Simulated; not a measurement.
# Single-point calculation of Hf₃H₂

Hf₃H₂ (P-3m1, 5 atoms in the cell), computed with DFT PBE, scalar-relativistic, plane waves, PAW, no spin polarisation.

The structure was built on a prototype by a generator; it need not be a known phase. It belongs to a series of runs on one base structure; here: A-type sesquioxide type (P-3m1, No. 164). Figures and captions count atoms from 1; the log counts them from 0 in places.

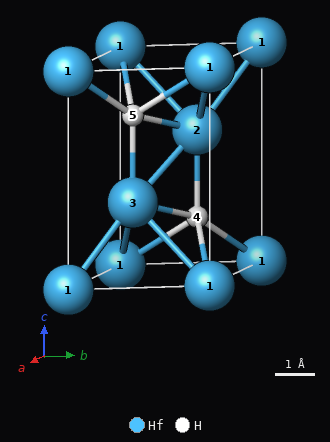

*The input geometry (ball-and-stick view of the cell of the calculation, seen slightly off an axis; atoms are numbered from 1 in the order of the input).*

Near neighbours in the crystal (not all of them lie inside the picture): Hf has 6 H at 2.57 Å and 6 Hf at 2.97 Å; Hf has 4 H at 2.24 to 2.31 Å and 6 Hf at 2.72 to 2.97 Å; H has 7 Hf at 2.24 to 2.57 Å.

## Results in brief

| quantity | value |
| --- | --- |
| outcome | converged |
| space group (tolerance 0.01 Å) | P-3m1 (164) |
| electrons treated | 80 |
| free energy | −47193.9724 eV |
| Fermi energy | 19.497 eV |
| gap on the k-point mesh | none (metallic) |
| pressure | 6.05 GPa |
| largest force (length of the vector) | 2.325 eV/Å |
| hardware | 1 thread of Arm Neoverse V2, 128 GiB of memory available, shared host |
| wall time | 5.2 s |
| peak memory | 0.35 GiB |

Spin–orbit coupling is left out, which matters for Hf.

## The input
```yaml
crystal:
  lattice:
    - [3.7181653255, 0.0, 0.0]
    - [-1.8590826627, 3.2200256273, 0.0]
    - [0.0, 0.0, 5.7848612805]
  atoms:
    - { symbol: Hf, position: [0.0, 0.0, 0.0] }
    - { symbol: Hf, position: [0.3333333333, 0.6666666667, 0.645] }
    - { symbol: Hf, position: [0.6666666667, 0.3333333333, 0.355] }
    - { symbol: H, position: [0.3333333333, 0.6666666667, 0.245] }
    - { symbol: H, position: [0.6666666667, 0.3333333333, 0.755] }
basis:
  ecutwfc: 420
kpoints:
  mp_grid: { grid: [6, 6, 4] }
hamiltonian:
  xc: pbe
scf:
  occupations: { method: gaussian, width: 0.1 }
  lower_state_search: "off"
output:
  forces: true
  stress: true
  eigenvalues: true
```

Run as:
```bash
dft run input.yaml --threads 1 --pin off --max-ram 2560MiB --backend cpu --events-out ev --progress --plain --runs-dir out
```

## What the program printed
```
Engine: dft, aarch64-unknown-linux-gnu
Pseudopotentials: kind: paw
Pseudopotential: Hf, paw, valence charge 26, recommended cutoff 420 eV (normal), Hf.paw
Pseudopotential: H, paw, valence charge 1, recommended cutoff 420 eV (normal), H.paw
Functional definition: PBE
  parameter kappa = 0.804
  parameter beta = 0.06672455060314922
  exchange = pbe_x(kappa = kappa, mu = beta*pi^2/3)
  correlation = pbe_c(beta = beta)
Crystal: 5 atoms, lattice volume = 69.260 Å³
Basis set: ecut = 420 eV, 1375 PW (Γ), exchange–correlation on 50×50×80 points (8 copies of the dense FFT grid, shifted against one another)
Bands: 48, of which v1, the nominal top of the filled ones, is band 40 counted from 1 (39 counted from 0)
Symmetry: 12 space group operations
Space group: P-3m1 (ITA 164), of the structure as read, at distance tolerance 4.1e-5 Å
k-points: 24 of 144
Non-local potential: Hf, projectors of the file, l = 0: 3, l = 1: 2, l = 2: 2, l = 3: 3
Non-local potential: H, projectors of the file, l = 0: 2, l = 1: 1
PAW form: soft (Blöchl's): semilocal exchange-correlation on the pseudo side does not see the compensation charge
PAW one-centre angular grid: Hf, 590 points (default); XC on 64 Gauss nodes
PAW one-centre angular grid: H, 110 points (default); XC on 64 Gauss nodes
Initial density: superposition of atomic densities (neutral atoms: chi_scale 0, normalization atom), corrected by the library's trained network
Initial wavefunctions: pseudopotential atomic-orbital guess
Functional: x = pbe(κ = 0.804, μ = 0.2195149727645171), c = pbe(β = 0.06672455060314922)
SCF iter   1: F=—  HF=-47193.991052 eV  |F-HF|=—  |Δ(HF+E_count)|=         —  Δρ=7.91e-3  dr2=1.25e-1  ethr=1.77e-3  ⟨swp⟩=4.8  Hψ=3433  notcnv=0  defer=1
preconditioner: auto → Kerker (q_TF=auto, 2.795 Å⁻¹)  [metal: Δε(μ)=0.065 eV  Ē_g=17.165 eV  σ=0.100 eV  W_gap=0.35  n_scr=22 (ndim 8)  ℏωp=38.4 eV  f_vac=0.000  D(μ)=2.82/eV (n_scr^D=22)]
SCF iter   2: F=—  HF=-47193.977478 eV  |F-HF|=—  |Δ(HF+E_count)|=   1.36e-2  Δρ=4.24e-3  dr2=2.72e-2  ethr=1.57e-4  ⟨swp⟩=1.2  Hψ=1350  notcnv=0  defer=1
SCF iter   3: F=—  HF=-47193.973855 eV  |F-HF|=—  |Δ(HF+E_count)|=   3.62e-3  Δρ=1.52e-3  dr2=3.68e-3  ethr=3.40e-5  ⟨swp⟩=2.1  Hψ=1679  notcnv=0  defer=1
SCF iter   4: F=—  HF=-47193.972706 eV  |F-HF|=—  |Δ(HF+E_count)|=   1.15e-3  Δρ=1.02e-3  dr2=1.04e-3  ethr=4.60e-6  ⟨swp⟩=2.0  Hψ=1970  notcnv=0  defer=1
SCF iter   5: F=—  HF=-47193.972401 eV  |F-HF|=—  |Δ(HF+E_count)|=   3.05e-4  Δρ=3.24e-4  dr2=1.02e-4  ethr=1.30e-6  ⟨swp⟩=2.0  Hψ=1636  notcnv=0  defer=1
SCF iter   6: F=—  HF=-47193.972382 eV  |F-HF|=—  |Δ(HF+E_count)|=   1.90e-5  Δρ=9.00e-5  dr2=1.16e-5  ethr=1.28e-7  ⟨swp⟩=2.0  Hψ=2058  notcnv=0  defer=1
SCF iter   7: F=—  HF=-47193.972397 eV  |F-HF|=—  |Δ(HF+E_count)|=   1.56e-5  Δρ=4.34e-5  dr2=1.19e-6  ethr=1.45e-8  ⟨swp⟩=2.0  Hψ=2068  notcnv=0  defer=1
SCF iter   8: F=—  HF=-47193.972397 eV  |F-HF|=—  |Δ(HF+E_count)|=   9.59e-7  Δρ=1.43e-5  dr2=1.51e-7  ethr=1.49e-9  ⟨swp⟩=3.0  Hψ=2116  notcnv=0  defer=1
SCF iter   9: F=-47193.972396 eV  HF=-47193.972396 eV  |F-HF|=2.04e-8  |Δ(HF+E_count)|=   7.75e-8  Δρ=7.86e-6  dr2=4.17e-8  ethr=1.25e-10  ⟨swp⟩=10.4  Hψ=5698  notcnv=0
SCF 1 converged in 9 iterations: F = -47193.972396 eV  dr2 = 4.17e-8
  greatest PAW one-centre occupation: 0.998 electrons in one spin orbital (limit 2), on the Hf atom at site 0 (counted from 0), in its partial waves of l = 0
```

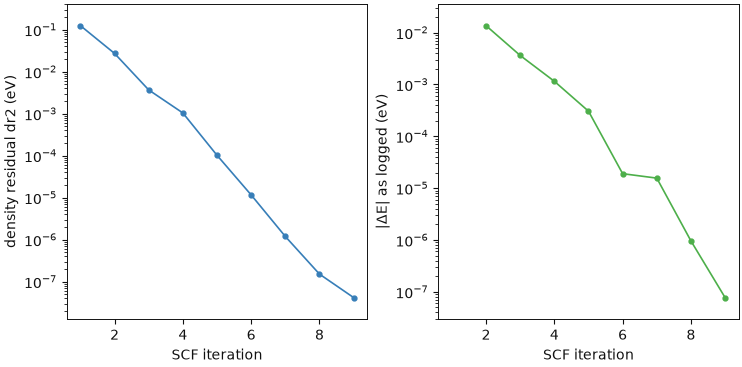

*Convergence of the self-consistent field: density residual dr2 and size of the energy change against the SCF iteration.*

The residual falls at every step.

```
SCF converged after 9 iterations
Free energy (F): -47193.972396 eV
Harris-Foulkes:  -47193.972396 eV  (|F-HF|=2.04e-8)
Internal energy: -47193.959550 eV  (E = F + TS)
E sigma→0 (E₀):  -47193.965973 eV
Entropy (-TS):   -0.012847 eV (-2.569 meV/atom)
Fermi energy:    19.496951 eV
--- Per-component energies (eV) ---
  E_band       = 124.333297
  E_kinetic    = 1313.330750
  E_local      = -15714.270795  (includes V_loc(G=0)·N_el)
  E_nonlocal   = -3729.621439
  E_hartree    = 7411.110575
  E_xc         = -922.351809
  E_vxc        = -827.577689  (∫ρ·V_xc dr)
  E_paw        = -20786.326924  (= ΣΔE_a)
  E_vpaw       = 4260.248038  (= ΣTr[D̂ρ^β])
  E_aug_tail   = -0.002134  (compensation charges beyond the density's cutoff)
  E_ewald      = -14765.827774
  E_smearing   = -0.012847  (= −TS)
  E_closure    = -0.000000  (closes the sum)
  Σ components = -47193.972396   (vs F -47193.972396, Δ=0.00e0)
--- Forces (eV/Å), atoms counted from 1 ---
  atom   1  Hf    -0.00000000    -0.00000000     0.00000000
  atom   2  Hf    -0.00000000     0.00000000     2.32454768
  atom   3  Hf     0.00000000    -0.00000000    -2.32454768
  atom   4  H      0.00000000    -0.00000000     0.21084214
  atom   5  H     -0.00000000     0.00000000    -0.21084214
  max |Σ_I F_I| component: 5.55e-17 eV/Å
--- Stress (GPa, compression-positive) ---
        0.124295       0.000000      -0.000000
        0.000000       0.124295       0.000000
       -0.000000       0.000000      17.892121
  P = ⅓ Tr σ = 6.0469 GPa (60.469 kbar)
--- Band table (eV; the first three rows and the last of 24) ---
  k-point 0: bands = ["-42.3279", "-41.9119", "-41.7191", "-11.1675", "-10.9954", "-10.9891", "-10.9891", "-10.8210", "-10.8210", "-10.2391", "-10.2391", "-10.1309", "7.6600", "7.6818", "7.6818", "7.6985", "7.6985", "7.7008", "7.7076", "8.1180", "8.1557", "8.1557", "8.1636", "8.1636", "8.1823", "8.1887", "8.1957", "8.1968", "8.2102", "8.2102", "8.2190", "8.2190", "8.2360", "10.5466", "13.2423", "16.5514", "18.1793", "18.1793", "19.0962", "19.0962", "19.7359", "19.7359", "20.9253", "22.1638", "22.7612", "23.5424", "23.5424", "24.5082"]
  k-point 1: bands = ["-42.3270", "-41.9149", "-41.7170", "-11.2685", "-11.0202", "-11.0202", "-10.8310", "-10.7747", "-10.7747", "-10.2547", "-10.2547", "-10.1981", "7.6599", "7.6818", "7.6818", "7.6984", "7.6984", "7.7008", "7.7074", "8.1191", "8.1542", "8.1542", "8.1656", "8.1656", "8.1811", "8.1907", "8.1954", "8.1967", "8.2122", "8.2122", "8.2159", "8.2159", "8.2360", "10.9157", "12.8636", "16.2962", "18.4944", "18.4944", "18.5817", "18.5817", "20.4152", "20.4152", "20.5007", "21.8730", "22.1473", "22.1473", "23.4126", "24.6366"]
  k-point 2: bands = ["-42.3261", "-41.9179", "-41.7150", "-11.3235", "-11.0428", "-11.0428", "-10.7352", "-10.7352", "-10.6850", "-10.2928", "-10.2719", "-10.2719", "7.6597", "7.6817", "7.6817", "7.6984", "7.6984", "7.7008", "7.7073", "8.1201", "8.1528", "8.1528", "8.1678", "8.1678", "8.1802", "8.1933", "8.1944", "8.1966", "8.2126", "8.2126", "8.2141", "8.2141", "8.2361", "11.8651", "11.8698", "16.1036", "18.2876", "18.2876", "19.1948", "19.1948", "19.9542", "19.9542", "20.5045", "21.3367", "22.5523", "22.5523", "23.2934", "23.3859"]
  k-point 23: bands = ["-42.3173", "-41.8135", "-41.8135", "-11.3455", "-11.3455", "-11.3402", "-10.8008", "-10.8008", "-10.7170", "-10.2174", "-10.1597", "-10.1597", "7.6765", "7.6810", "7.6820", "7.6820", "7.6958", "7.6958", "7.7168", "8.1304", "8.1304", "8.1366", "8.1537", "8.1593", "8.1593", "8.1813", "8.1813", "8.2067", "8.2222", "8.2222", "8.2471", "8.2481", "8.2481", "13.6354", "13.6354", "17.7270", "17.7488", "17.7488", "17.9029", "19.5745", "20.0037", "20.0037", "20.8121", "20.8121", "21.7079", "24.6624", "24.6624", "24.6901"]
```

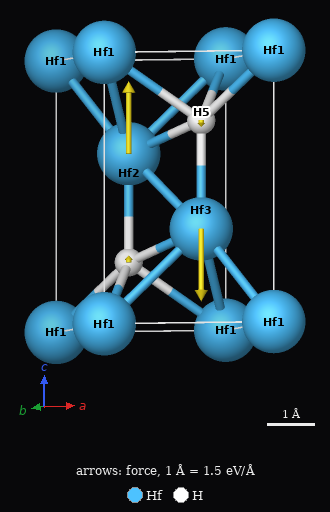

*Forces on the atoms as yellow arrows (ball-and-stick view of the cell of the calculation, seen at an oblique angle; atoms are numbered from 1 in the order of the input).*

The largest act on Hf2, Hf3 (2.32 eV/Å). The geometry is not a stationary point of this energy.

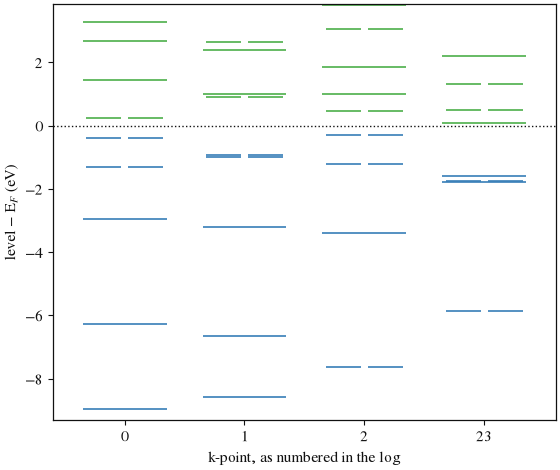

*Kohn–Sham levels near the Fermi level (dotted) at the few k-points that the log prints; levels within 0.02 eV of each other stand side by side.*

The system is metallic on the full mesh.
